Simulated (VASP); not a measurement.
**Run report: AgCl, single-point calculation**

System: AgCl (R-3m, 2 atoms in the cell).
Method: DFT, plane waves, PAW, settings varied from a PBE run (VASP 6.6.1).

The structure was built on a prototype by a generator. The geometry comes from this level: r2SCAN (a point of a series of strains).

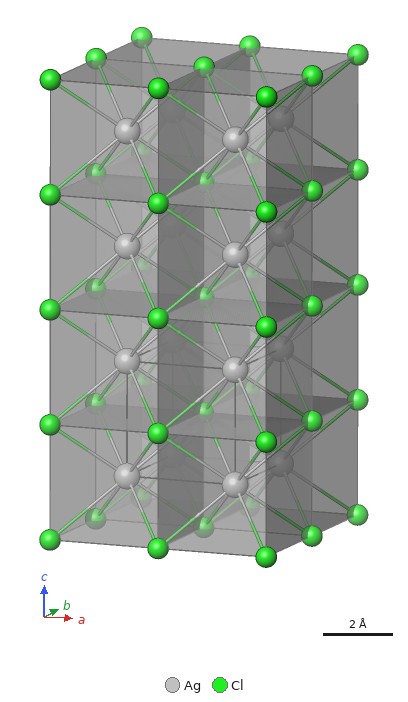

*The structure (polyhedral view of the cell of the calculation, repeated 1 × 1 × 3, seen slightly off an axis; polyhedra are completed across the faces of the cell).*

INCAR
```
ENCUT = 520.000000
SIGMA = 0.020000
EDIFF = 1.00e-07
IBRION = -1
ISIF = 2
ISMEAR = -1
NBANDS = 16
NSW = 0
LASPH = .TRUE.
LCHARG = .FALSE.
LWAVE = .FALSE.
LREAL = .FALSE.
NELECT = 17
METAGGA = TPSS
PREC = Single
NELM = 81
```

KPOINTS
```
KPOINTS created by Atomic Simulation Environment
0
Gamma
8 8 8
0 0 0
```

POSCAR
```
Ag Cl
 1.0000000000000000
     3.3995495613000002    0.0039615194000000    0.0039615194000000
     0.0039615194000000    3.3995495613000002    0.0039615194000000
     0.0039615194000000    0.0039615194000000    3.3995495613000002
 Ag  Cl
   1   1
Cartesian
  0.0000000000000000  0.0000000000000000  0.0000000000000000
  1.7037363000499994  1.7037363000499997  1.7037363000499999
```

Launched with:
```bash
mpirun -np 1 vasp_std
```

OSZICAR
```
N       E                     dE             d eps       ncg     rms          rms(c)
DAV:   1     0.930533254203E+02    0.93053E+02   -0.79278E+03  2080   0.102E+03
DAV:   2    -0.166980879855E+02   -0.10975E+03   -0.99613E+02  2888   0.273E+02
DAV:   3    -0.219993040270E+02   -0.53012E+01   -0.52088E+01  2848   0.613E+01
DAV:   4    -0.220993606818E+02   -0.10006E+00   -0.10003E+00  2832   0.981E+00
DAV:   5    -0.221026811442E+02   -0.33205E-02   -0.33203E-02  2912   0.173E+00    0.777E+00
DAV:   6    -0.228973817918E+02   -0.79470E+00   -0.12509E+01  2096   0.443E+01    0.813E+00
DAV:   7    -0.227773403420E+02    0.12004E+00   -0.56366E-01  2584   0.103E+01    0.349E+00
DAV:   8    -0.227762586550E+02    0.10817E-02   -0.35184E-02  2456   0.245E+00    0.199E+00
DAV:   9    -0.227745718466E+02    0.16868E-02   -0.27319E-02  2336   0.203E+00    0.183E-01
DAV:  10    -0.227745767101E+02   -0.48635E-05   -0.24831E-03  2792   0.448E-01    0.997E-02
DAV:  11    -0.227746276199E+02   -0.50910E-04   -0.39250E-04  2296   0.163E-01    0.550E-02
DAV:  12    -0.227746498934E+02   -0.22274E-04   -0.21847E-05  2496   0.405E-02    0.214E-02
DAV:  13    -0.227746519157E+02   -0.20223E-05   -0.55860E-06  2632   0.183E-02    0.241E-03
DAV:  14    -0.227746518638E+02    0.51895E-07   -0.34101E-07  2552   0.595E-03
   1 F= -.22774652E+02 E0= -.22771019E+02  d E =-.726576E-02
```

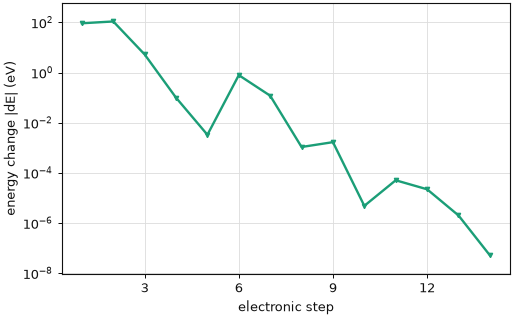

*Convergence of the self-consistent field: energy change |dE| against the electronic step.*

It takes 14 electronic steps. The density is held fixed in the first few steps, and dE rises again when its update begins.

Parts of OUTCAR
```
k-points           NKPTS =     65   k-points in BZ     NKDIM =     65   number of bands    NBANDS=     16

   NELECT =      17.0000    total number of electrons

   dimension x,y,z NGX =    28 NGY =   28 NGZ =   28
   dimension x,y,z NGXF=    28 NGYF=   28 NGZF=   28

  energy-cutoff  :      520.00
  volume of cell :       39.29
      direct lattice vectors                 reciprocal lattice vectors
     3.399549561  0.003961519  0.003961519     0.294157415 -0.000342385 -0.000342385
     0.003961519  3.399549561  0.003961519    -0.000342385  0.294157415 -0.000342385
     0.003961519  0.003961519  3.399549561    -0.000342385 -0.000342385  0.294157415

 k-points in reciprocal lattice and weights: KPOINTS created by Atomic Simulation Env
   0.00000000  0.00000000  0.00000000       0.002
   0.12500000  0.00000000  0.00000000       0.012
   0.25000000  0.00000000  0.00000000       0.012
   0.37500000  0.00000000  0.00000000       0.012
   0.50000000  0.00000000  0.00000000       0.006
   0.12500000  0.12500000  0.00000000       0.012
   0.25000000  0.12500000  0.00000000       0.023
   0.37500000  0.12500000  0.00000000       0.023
   0.50000000  0.12500000  0.00000000       0.023
  -0.37500000  0.12500000  0.00000000       0.023
  -0.25000000  0.12500000  0.00000000       0.023
  -0.12500000  0.12500000  0.00000000       0.012
   0.25000000  0.25000000  0.00000000       0.012
   0.37500000  0.25000000  0.00000000       0.023
   0.50000000  0.25000000  0.00000000       0.023
  -0.37500000  0.25000000 -0.00000000       0.023
  -0.25000000  0.25000000  0.00000000       0.012
   0.37500000  0.37500000  0.00000000       0.012
   0.50000000  0.37500000  0.00000000       0.023
  -0.37500000  0.37500000  0.00000000       0.012
   0.50000000  0.50000000  0.00000000       0.006
   0.12500000  0.12500000  0.12500000       0.004
   0.25000000  0.12500000  0.12500000       0.012
   0.37500000  0.12500000  0.12500000       0.012
   0.50000000  0.12500000  0.12500000       0.012
  -0.37500000  0.12500000  0.12500000       0.012
  -0.25000000  0.12500000  0.12500000       0.012
  -0.12500000  0.12500000  0.12500000       0.012
   0.25000000  0.25000000  0.12500000       0.012
   0.37500000  0.25000000  0.12500000       0.023
   0.50000000  0.25000000  0.12500000       0.023
  -0.37500000  0.25000000  0.12500000       0.023
  -0.25000000  0.25000000  0.12500000       0.023
  -0.12500000  0.25000000  0.12500000       0.023
   0.37500000  0.37500000  0.12500000       0.012
   0.50000000  0.37500000  0.12500000       0.023
  -0.37500000  0.37500000  0.12500000       0.023
  -0.25000000  0.37500000  0.12500000       0.023
  -0.12500000  0.37500000  0.12500000       0.023
   0.50000000  0.50000000  0.12500000       0.012
  -0.37500000  0.50000000  0.12500000       0.023
  -0.25000000  0.50000000  0.12500000       0.023
  -0.12500000  0.50000000  0.12500000       0.012
  -0.37500000 -0.37500000  0.12500000       0.012
  -0.25000000 -0.37500000  0.12500000       0.023
  -0.25000000 -0.25000000  0.12500000       0.012
   0.25000000  0.25000000  0.25000000       0.004
   0.37500000  0.25000000  0.25000000       0.012
   0.50000000  0.25000000  0.25000000       0.012
  -0.37500000  0.25000000  0.25000000       0.012
  -0.25000000  0.25000000  0.25000000       0.012
   0.37500000  0.37500000  0.25000000       0.012
   0.50000000  0.37500000  0.25000000       0.023
  -0.37500000  0.37500000  0.25000000       0.023
  -0.25000000  0.37500000  0.25000000       0.023
   0.50000000  0.50000000  0.25000000       0.012
  -0.37500000  0.50000000  0.25000000       0.023
  -0.25000000  0.50000000  0.25000000       0.012
  -0.37500000 -0.37500000  0.25000000       0.012
   0.37500000  0.37500000  0.37500000       0.004
   0.50000000  0.37500000  0.37500000       0.012
  -0.37500000  0.37500000  0.37500000       0.012
   0.50000000  0.50000000  0.37500000       0.012
  -0.37500000  0.50000000  0.37500000       0.012
   0.50000000  0.50000000  0.50000000       0.002

 E-fermi :   3.2597

 k-point     1 :       0.0000    0.0000    0.0000
  band No.  band energies     occupation
      1     -11.3334      2.00000
      2       0.9320      2.00000
      3       0.9320      2.00000
      4       1.7825      2.00000
      5       1.7825      2.00000
      6       1.7911      2.00000
      7       2.1799      2.00000
      8       2.1799      2.00000
      9       2.1979      2.00000
     10       5.1053      0.00000
     11      13.8065      0.00000
     12      13.8065      0.00000
     13      18.5034      0.00000
     14      18.5476      0.00000
     15      18.5476      0.00000
     16      20.8330      0.00000

 k-point     2 :       0.1250    0.0000    0.0000
  band No.  band energies     occupation
      1     -11.2735      2.00000
      2       0.7696      2.00000
      3       0.9507      2.00000
      4       1.4546      2.00000
      5       1.4671      2.00000
      6       1.7921      2.00000
      7       1.8027      2.00000
      8       2.5604      2.00000
      9       2.5644      2.00000
     10       5.7499      0.00000
     11      13.8132      0.00000
     12      13.8474      0.00000
     13      17.5205      0.00000
     14      17.5278      0.00000
     15      18.1111      0.00000
     16      20.7751      0.00000

 k-point     3 :       0.2500    0.0000    0.0000
  band No.  band energies     occupation
      1     -11.1221      2.00000
      2      -0.0443      2.00000
      3       0.9962      2.00000
      4       1.0843      2.00000
      5       1.1013      2.00000
      6       1.7894      2.00000
      7       1.8088      2.00000
      8       3.0631      1.99989
      9       3.0666      1.99987
     10       6.9243      0.00000
     11      13.1353      0.00000
     12      13.8304      0.00000
     13      16.0601      0.00000
     14      16.0681      0.00000
     15      18.4817      0.00000
     16      20.6388      0.00000

 k-point     4 :       0.3750    0.0000    0.0000
  band No.  band energies     occupation
      1     -10.9600      2.00000
      2      -0.8477      2.00000
      3       0.8411      2.00000
      4       0.8607      2.00000
      5       1.0426      2.00000
      6       1.8252      2.00000
      7       2.0443      2.00000
      8       3.4509      0.00014
      9       3.4601      0.00009
     10       8.2172      0.00000
     11      11.4823      0.00000
     12      13.8489      0.00000
     13      15.0020      0.00000
     14      15.0167      0.00000
     15      20.5046      0.00000
     16      20.5426      0.00000

 k-point     5 :       0.5000    0.0000    0.0000
  band No.  band energies     occupation
      1     -10.8893      2.00000
      2      -1.1543      2.00000
      3       0.7570      2.00000
      4       0.7774      2.00000
      5       1.0620      2.00000
      6       1.8321      2.00000
      7       2.1683      2.00000
      8       3.6002      0.00000
      9       3.6116      0.00000
     10       9.5184      0.00000
     11       9.9483      0.00000
     12      13.8571      0.00000
     13      14.6192      0.00000
     14      14.6360      0.00000
     15      20.4498      0.00000
     16      20.4657      0.00000

 [... the levels of 59 k-points are left out ...]

 k-point    65 :       0.5000    0.5000    0.5000
  band No.  band energies     occupation
      1     -10.2371      2.00000
      2      -0.6329      2.00000
      3      -0.6329      2.00000
      4      -0.6234      2.00000
      5       2.1023      2.00000
      6       2.1023      2.00000
      7       3.3982      0.00196
      8       3.4102      0.00108
      9       3.4102      0.00108
     10       9.3340      0.00000
     11       9.3617      0.00000
     12       9.3617      0.00000
     13      11.5668      0.00000
     14      22.1478      0.00000
     15      22.1932      0.00000
     16      22.1932      0.00000

  Total      -12.7500079    -12.7500079    -12.7500079      0.0214303      0.0214303      0.0214303
  in kB     -519.9465181   -519.9465181   -519.9465181      0.8739310      0.8739310      0.8739310
  external PRESSURE =    -519.9465181 kB  Pullay stress =       0.0000000 kB

 POSITION                                       TOTAL-FORCE (eV/Angst)
 -----------------------------------------------------------------------------------
      0.00000      0.00000      0.00000        -0.000000     -0.000000     -0.000000
      1.70374      1.70374      1.70374         0.000000      0.000000      0.000000
 -----------------------------------------------------------------------------------
    total drift:                               -0.000000     -0.000000     -0.000000

  FREE ENERGIE OF THE ION-ELECTRON SYSTEM (eV)
  ---------------------------------------------------
  free  energy   TOTEN  =       -22.7746518638 eV

  energy  without entropy=      -22.7673861000  energy(sigma->0) =      -22.77101898
```

Key numbers

| quantity | value |
| --- | --- |
| outcome | converged |
| space group (tolerance 0.01 Å) | R-3m (166) |
| electrons treated | 17 |
| free energy | −22.7747 eV |
| Fermi energy | 3.260 eV |
| pressure | −51.99 GPa |
| largest force (length of the vector) | under 0.001 eV/Å |
| hardware | 1 CPU thread, shared host |
| wall time | 1.7 min |
| peak memory | 0.15 GiB |

Settings chosen away from the usual ones: NELECT changed by -1 from the neutral count; METAGGA = TPSS; GGA = null; PREC = Single; NELM = 81. These settings are looser than, or depart from, a standard set-up, so the numbers are not reference values for this system.

Hardware used: one MPI rank of Intel Xeon Platinum 8488C. The machine was shared with other jobs.
